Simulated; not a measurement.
# SiS₂: electron bands

A single layer of SiS₂ with a hexagonal cell, 2.6 Å from its lowest to its highest nuclei, with a = 3.301 Å in the plane. The bands below were calculated with the PBE functional (a plane-wave cutoff of 420 eV and 6 × 6 × 1 k-points). Dots are the computed points. Zero is the top of the valence band.

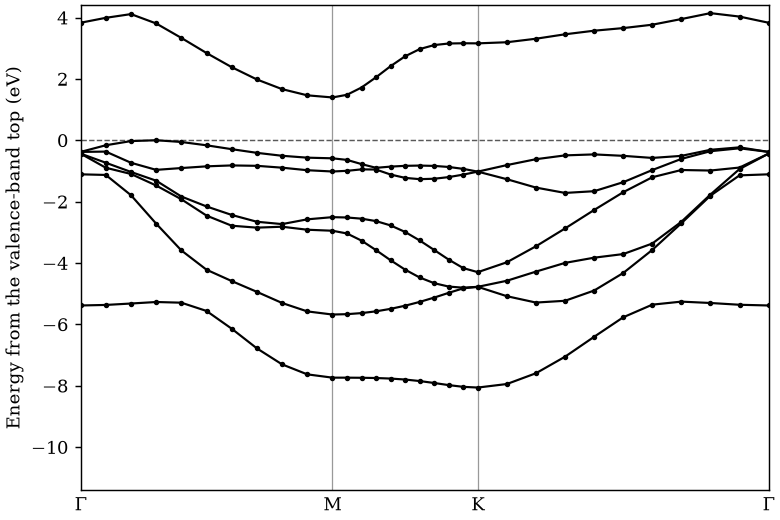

**Where on the path does the valence band peak?** Between Γ and M (about 30 % of the way from Γ).

**Where is the bottom of the conduction band?** At M.

**Is the gap on this path direct, and how large is it?** Indirect, 1.39 eV; the smallest vertical gap is 1.98 eV.

Gaps from PBE tend to fall short of measured ones, often by a third or more.

Measured cost: 1.6 s on 4 threads of Arm Neoverse V1, shared host (SCF and bands, PBE, SiS2, 3 atoms, k-mesh 6×6×1, cutoff 420 eV).
